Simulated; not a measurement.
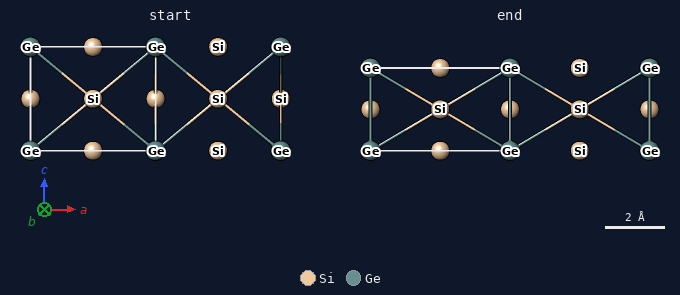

The structure of a crystal of Si3Ge (a generated structure, set up in P4/mmm) before (left) and after (right) a relaxation, at one scale.

The picture is a ball-and-stick view of the cell of the calculation, repeated 2 × 1 × 1 with one cell outlined, seen along the b axis.

These are results of an electronic-structure code, DFT PBE, scalar-relativistic, plane waves, PAW, not measurements. (plane-wave cutoff 420 eV; k-point mesh 12 × 12 × 14; occupations gaussian; smearing width 0.1 eV; no spin polarisation; cell and atoms relaxed; force threshold 0.01 eV/Å; at most 80 steps)

Q: What changed between the two?

A: The atoms keep their places relative to the cell (all moves are under 0.005 Å). The drawn cell changes as follows: a = b 4.256 → 4.746 Å (+11.5 %), c 3.529 → 2.812 Å (−20.3 %); the volume changes by −0.9 %. Some distances before and after: Si–Si 3.529 → 2.812 Å, Ge–Ge 3.529 → 2.812 Å, Si–Si 3.009 → 3.356 Å, Ge–Si 2.764 → 2.758 Å. Among the angles between lasting bonds that change: Ge–Si–Ge 100.7° → 118.7°, Ge–Si–Ge 79.3° → 61.3°. The space group stays P4/mmm (No. 123). Over 10 accepted moves (13 points after the start) the energy falls by 25.7 meV per atom. All forces vanish by symmetry, so only the cell relaxes. Pressure: −0.31 GPa at the start and 0.02 GPa at the end. The line search rejected the trial step at point 8 of the run, counted from 0. The SCF was repeated twice at an unchanged geometry on a basis and grid sized afresh for the cell, which shifted the energy by 1.9 meV per atom at most. Cost: 4.4 min on 1 thread of Arm Neoverse V1 (shared host), peak memory 0.52 GiB.
